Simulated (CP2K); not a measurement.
# CH4AlFN2 (SMILES [H]/N=C\[NH][AlH][F]): MNDOD

Aim: the energy difference between two shapes of CH4AlFN2 at MNDOD, from 2 runs. 

The calculation is run with CP2K 2026.2.

4 further runs of the same task are left out: 1 that didn't finish, 3 set aside as unsound or not needed.

### 1 The system as given

CH4AlFN2: 9 atoms, total charge 0, spin state singlet. As SMILES, `[H]/N=C\[NH][AlH][F]`. Geometry: a GFN2-xTB relaxation, a rough one for these elements and not checked as a minimum. This is one conformer, not always the lowest.

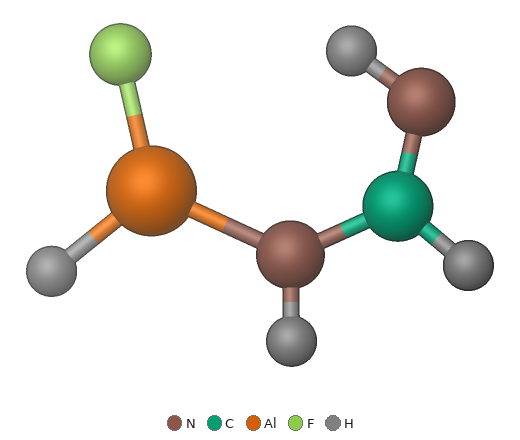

The structure, seen from a chosen angle (nitrogen brown, carbon teal, aluminium orange, fluorine green, hydrogen grey).

### 2 Energy and forces at MNDOD

File calc.inp:

```
&GLOBAL
   PROJECT calc
   RUN_TYPE ENERGY_FORCE
   PRINT_LEVEL MEDIUM
&END GLOBAL
&FORCE_EVAL
   METHOD QS
   &DFT
      &QS
         METHOD MNDOD
         EPS_DEFAULT 1.0E-10
         &SE
            &COULOMB
               CUTOFF [angstrom] 50
               RC_RANGE [angstrom] 0
            &END COULOMB
            &EXCHANGE
               CUTOFF [angstrom] 50
               RC_RANGE [angstrom] 0
            &END EXCHANGE
         &END SE
      &END QS
      # cluster boundary conditions
      &POISSON
         PERIODIC NONE
         POISSON_SOLVER ANALYTIC
      &END POISSON
      &SCF
         SCF_GUESS ATOMIC
         EPS_SCF 1.0E-07
         MAX_SCF 100
         ADDED_MOS 2
         &DIAGONALIZATION
            ALGORITHM STANDARD
         &END DIAGONALIZATION
         &MIXING
            METHOD DIRECT_P_MIXING
            ALPHA 0.4
         &END MIXING
      &END SCF
      &PRINT
         &MOMENTS
            PERIODIC F
            REFERENCE COM
            MAX_MOMENT 1
         &END MOMENTS
         &MO ON
            ENERGIES T
            OCCUPATION_NUMBERS T
            NDIGITS 6
            &EACH
               QS_SCF 0
            &END EACH
            ADD_LAST NUMERIC
         &END MO
         &HIRSHFELD OFF
         &END HIRSHFELD
      &END PRINT
   &END DFT
   &SUBSYS
      &CELL
         ABC 12.6 9.9 11.7
         PERIODIC NONE
      &END CELL
      &COORD
         UNIT bohr
         N      1.7101266    -1.1513534     3.0486007
         C      2.3170499     0.1148576     1.1418670
         N      0.7694398     0.7418876    -0.8793652
         Al    -2.5121830     0.0233192    -1.5026157
         F     -4.4592056    -1.6432869     0.2568138
         H     -0.1306179    -1.7359780     3.0384528
         H      4.2550396     0.7978613     1.0334345
         H      1.6616173     1.7859424    -2.2221101
         H     -3.6112666     1.0667693    -3.9150779
      &END COORD
      &TOPOLOGY
         &CENTER_COORDINATES
         &END CENTER_COORDINATES
      &END TOPOLOGY
   &END SUBSYS
   # extra output
   &PRINT
      &FORCES ON
      &END FORCES
   &END PRINT
&END FORCE_EVAL
```

Launch:

```console
$ OMP_NUM_THREADS=1 cp2k.psmp calc.inp > calc.out
```

Standard output:

```text
CP2K| version string:                                       CP2K version 2026.2
[...]
 GLOBAL| Method name                                                        CP2K
[...]
 GLOBAL| Run type                                                   ENERGY_FORCE
[...]
                             - Atoms:                                          9
[...]
                             - Spherical basis functions:                     29
[...]
 Number of electrons:                                                         28
[...]
     1 P_Mix/Diag. 0.40E+00    0.0     0.84710440       -34.1398204956 -3.41E+01
[...]
    16 DIIS/Diag.  0.58E-07    0.0     0.00000009       -41.5165741369 -8.67E-13
  *** SCF run converged in    16 steps ***
  Core-core repulsion energy [eV]:                           1832.68194220664373
  Core Hamiltonian energy [eV]:                             -1868.79489458180228
  Two-electron integral energy [eV]:                        -2187.22096574871557
  Electronic energy [eV]:                                   -2962.40537745616029
  Total energy [eV]:                                        -1129.72343524951634
  Atomic reference energy [eV]:                              1125.91601124532099
  Heat of formation [kcal/mol]:                               -87.80129032154851
[...]
 SE_DIPOLE| Moment [Debye]         -1.06003739      -1.35630087       1.80329333
 SE_DIPOLE| Derivative [a.u.]       0.00000000       0.00000000       0.00000000
 ENERGY| Total FORCE_EVAL ( QS ) energy [hartree]            -41.516574136942353
 FORCES| Atomic forces [hartree/bohr]
 FORCES|   Atom     x               y               z               |f|
 FORCES|      1 -3.60943363E-02 -4.48259308E-02  5.99194480E-02   8.30813182E-02
 FORCES|      2  3.37310081E-02  2.91828478E-02 -3.37562140E-02   5.59365846E-02
 FORCES|      3 -1.19672598E-02  1.42603933E-02 -3.20907377E-02   3.70997246E-02
 FORCES|      4  1.35263663E-02  4.20747859E-02 -6.45700503E-02   7.82466715E-02
 FORCES|      5 -3.92559197E-02 -3.63175317E-02  4.01510401E-02   6.68737345E-02
 FORCES|      6  1.13716786E-02 -3.30974834E-03  1.22210003E-02   1.70182948E-02
 FORCES|      7  1.61749686E-02  6.79249007E-03 -2.55499649E-03   1.77283822E-02
 FORCES|      8  5.94800433E-04 -1.43588708E-03  3.09084089E-03   3.45960354E-03
 FORCES|      9  1.19186937E-02 -6.42141908E-03  1.75896692E-02   2.21965391E-02
 FORCES| Sum    -1.38777878E-16  3.60822483E-16  2.08166817E-16
 FORCES| Total atomic force                                       4.39073556E-16
[...]
```

Wall time 0.28 s (1 thread of Arm Neoverse V1, shared host).

### 3 The distorted shape at the same level

File molecule.inp:

```
&GLOBAL
  PROJECT molecule
  RUN_TYPE ENERGY_FORCE
  PRINT_LEVEL MEDIUM
&END GLOBAL

&FORCE_EVAL
  METHOD Quickstep
  &DFT
    ! Quickstep
    &QS
      METHOD MNDOD
      EPS_DEFAULT 1.0E-10
      &SE
        &COULOMB
          CUTOFF [angstrom] 50
          RC_RANGE [angstrom] 0
        &END COULOMB
        &EXCHANGE
          CUTOFF [angstrom] 50
          RC_RANGE [angstrom] 0
        &END EXCHANGE
      &END SE
    &END QS
    ! no periodic images
    &POISSON
      PERIODIC NONE
      POISSON_SOLVER ANALYTIC
    &END POISSON
    ! SCF settings
    &SCF
      SCF_GUESS ATOMIC
      EPS_SCF 1.0E-07
      MAX_SCF 100
      ADDED_MOS 2
      &DIAGONALIZATION
        ALGORITHM STANDARD
      &END DIAGONALIZATION
      &MIXING
        METHOD DIRECT_P_MIXING
        ALPHA 0.4
      &END MIXING
    &END SCF
    ! extra output
    &PRINT
      &MOMENTS
        PERIODIC F
        REFERENCE COM
        MAX_MOMENT 1
      &END MOMENTS
      &MO ON
        ENERGIES T
        OCCUPATION_NUMBERS T
        NDIGITS 6
        &EACH
          QS_SCF 0
        &END EACH
        ADD_LAST NUMERIC
      &END MO
      &HIRSHFELD OFF
      &END HIRSHFELD
    &END PRINT
  &END DFT
  &SUBSYS
    &CELL
      ABC 12.6 9.9 11.8
      PERIODIC NONE
    &END CELL
    &COORD
      UNIT bohr
      N      1.7369059    -0.9963562     3.1467455
      C      2.3545685     0.1475782     1.1429215
      N      0.7550703     0.7469313    -0.9341389
      Al    -2.4930269    -0.0864814    -1.5834129
      F     -4.3090726    -1.7808042     0.2914581
      H     -0.0911585    -1.8102631     3.1062222
      H      4.3329152     0.7928932     0.7985170
      H      1.6227305     1.7864148    -2.2985287
      H     -3.6593205     1.0388013    -4.0629697
    &END COORD
    &TOPOLOGY
      &CENTER_COORDINATES
      &END CENTER_COORDINATES
    &END TOPOLOGY
  &END SUBSYS
  &PRINT
    &FORCES ON
    &END FORCES
  &END PRINT
&END FORCE_EVAL
```

Launch:

```console
$ OMP_NUM_THREADS=1 cp2k.psmp -i molecule.inp -o molecule.out
```

Standard output:

```text
CP2K| version string:                                       CP2K version 2026.2
[...]
 GLOBAL| Method name                                                        CP2K
[...]
 GLOBAL| Run type                                                   ENERGY_FORCE
[...]
                             - Atoms:                                          9
[...]
                             - Spherical basis functions:                     29
[...]
 Number of electrons:                                                         28
[...]
     1 P_Mix/Diag. 0.40E+00    0.0     0.82023372       -34.2420988447 -3.42E+01
[...]
    17 DIIS/Diag.  0.78E-07    0.0     0.00000008       -41.5140702385 -2.70E-13
  *** SCF run converged in    17 steps ***
  Core-core repulsion energy [eV]:                           1820.72960447656692
  Core Hamiltonian energy [eV]:                             -1866.77235441993662
  Two-electron integral energy [eV]:                        -2167.22510153059375
  Electronic energy [eV]:                                   -2950.38490518523349
  Total energy [eV]:                                        -1129.65530070866657
  Atomic reference energy [eV]:                              1125.91601124532099
  Heat of formation [kcal/mol]:                               -86.23007035878962
[...]
 SE_DIPOLE| Moment [Debye]         -1.12064778      -0.91724181       1.91405305
 SE_DIPOLE| Derivative [a.u.]       0.00000000       0.00000000       0.00000000
 ENERGY| Total FORCE_EVAL ( QS ) energy [hartree]            -41.514070238529527
 FORCES| Atomic forces [hartree/bohr]
 FORCES|   Atom     x               y               z               |f|
 FORCES|      1 -4.27871797E-02 -4.50501831E-02  3.21310848E-02   6.99476115E-02
 FORCES|      2  1.90027389E-02  2.94520213E-02 -5.10053470E-02   6.18875679E-02
 FORCES|      3  3.51920501E-03  9.26056006E-04 -5.42471097E-03   6.53221805E-03
 FORCES|      4  1.03927976E-02  4.83124543E-02 -7.00582924E-02   8.57337029E-02
 FORCES|      5 -3.72036442E-02 -3.58615507E-02  3.82641521E-02   6.42985793E-02
 FORCES|      6  3.40076265E-02  1.85672709E-02  1.13835349E-02   4.03837477E-02
 FORCES|      7 -4.74009531E-03 -2.53726990E-04  1.00380410E-02   1.11038348E-02
 FORCES|      8  1.92069807E-03 -2.64041640E-03  6.13430369E-03   6.94914107E-03
 FORCES|      9  1.58878532E-02 -1.34519254E-02  2.85372338E-02   3.53235316E-02
 FORCES| Sum     8.60422844E-16 -1.38777878E-16 -2.01227923E-16
 FORCES| Total atomic force                                       8.94471602E-16
[...]
```

It took 0.28 s on 1 thread of Arm Neoverse V1, shared host.

### 4 Results

At MNDOD:

| quantity | value |
| --- | --- |
| first shape: total energy | -41.51657 Eh |
| first shape: dipole moment | 2.49 D |
| first shape: HOMO energy | -10.63 eV |
| first shape: LUMO energy | 0.19 eV |
| first shape: HOMO–LUMO gap | 10.83 eV |
| first shape: heat of formation at this unrelaxed shape | -87.8 kcal/mol |
| first shape: largest force on an atom | 4.272 eV/Å |
| distorted shape: total energy | -41.51407 Eh |
| distorted shape: dipole moment | 2.40 D |
| distorted shape: HOMO energy | -10.61 eV |
| distorted shape: LUMO energy | 0.20 eV |
| distorted shape: HOMO–LUMO gap | 10.81 eV |
| distorted shape: heat of formation at this unrelaxed shape | -86.2 kcal/mol |
| distorted shape: largest force on an atom | 4.409 eV/Å |
| energy change with the atoms displaced | 0.068 eV |

**Reading.** With the atoms displaced the energy rises by 0.07 eV (6.6 kJ/mol). The first shape isn't relaxed at this level, so the change isn't measured from a minimum. The largest force (first shape) is 4.27 eV/Å: the shape isn't a stationary point for this species at this level.
